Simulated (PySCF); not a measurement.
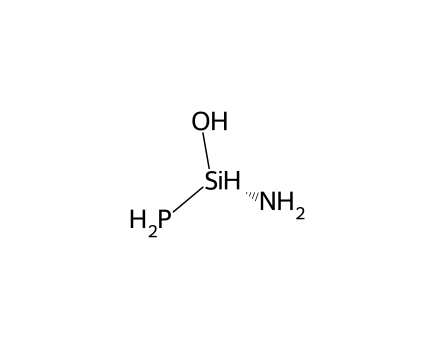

Simulated data, not a measurement (program: PySCF).

Transcribe the drawing into SMILES.

N[Si@@H](O)P

Give the formula, hydrogens included.

H6NOPSi.

An optimisation with PBE0-D3(BJ)/def2-SVP gave a structure of which point group?

C1.

Cost: the PBE0-D3(BJ)/def2-SVP geometry optimisation behind this (10 atoms in its input) took 58 s of wall time on one thread (processor not recorded).
